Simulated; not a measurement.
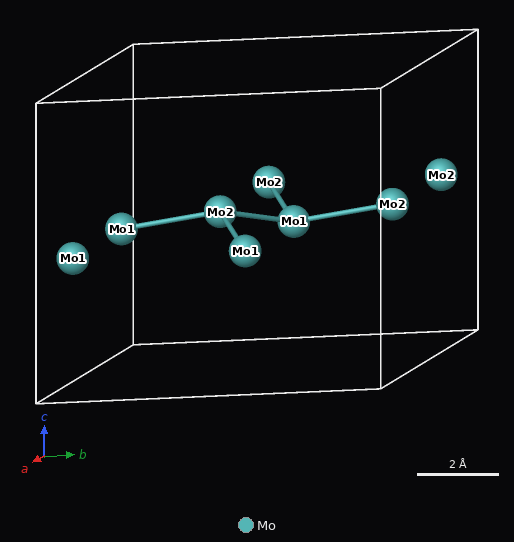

The structure as given in the input (ball-and-stick view of the 2 × 2 repeat of the cell, with the vacuum cut short, seen slightly off an axis; atoms are numbered from 1 in the order of the input). Near neighbours in the crystal (not all of them lie inside the picture): Mo has 3 Mo at 2.60 Å.

# Mo: single-point calculation

The run: single-point calculation of Mo (slab, 2 atoms in the cell). Method and program: DFT, LDA, paw_fr, spin-orbit coupling.

## Input file
```yaml
crystal:
  lattice:
    - [4.4006566657, 0.0, 0.0]
    - [-2.2003283328, 3.8110804658, 0.0]
    - [0.0, 0.0, 16.8983]
  atoms:
    - { symbol: Mo, position: [0.8333333333, 0.1666666667, 0.4834955734] }
    - { symbol: Mo, position: [0.1666666667, 0.8333333333, 0.5165044266] }
kpoints:
  mp_grid: { grid: [9, 9, 1] }
scf:
  max_iter: 80
hamiltonian:
  xc: lda
  pseudopotentials: { kind: paw_fr }
output:
  forces: true
  stress: true
  eigenvalues: true
efield:
  axis: 3
  amplitude: 0
  dipole_correction: true
magnetization:
  noncollinear: true
  spin_orbit: true
```

Run on 1 thread of Intel Xeon (Granite Rapids), 64 GiB of memory available, shared host.

Launched with:
```bash
dft run input.yaml --threads 1 --pin off --max-ram 3584MiB --backend cpu --events-out ev --progress --plain --runs-dir out
```

## What the program printed
```
Error: YAML parse error: `scf.occupations.method` is required: fixed only where the cell keeps a band gap throughout the run, explicit beside scf.occupations.values (under evaluate: without them), else a smearing such as fermi_dirac (scf.occupations.width is optional; its entry in the input reference gives the default)
```

## Outcome

```json
{"quantity": "outcome", "value": "refused by the program"}
```

## Diagnosis

This input holds a deliberate fault: no occupation method (`scf.occupations`). The program refused the input: “YAML parse error: `scf.occupations.method` is required: fixed only where the cell keeps a band gap throughout the run, explicit beside scf.occupations.values (under evaluate: without them), else a smearing such as fermi_dirac (scf.occupations.width is optional; its entry in the input reference gives the default)”

Cost: the run behind this (2 atoms in its input) lasted 0.02 s of wall time on one thread of Intel Xeon 6975P-C (Granite Rapids). The machine was shared with other jobs. The program was a development build.
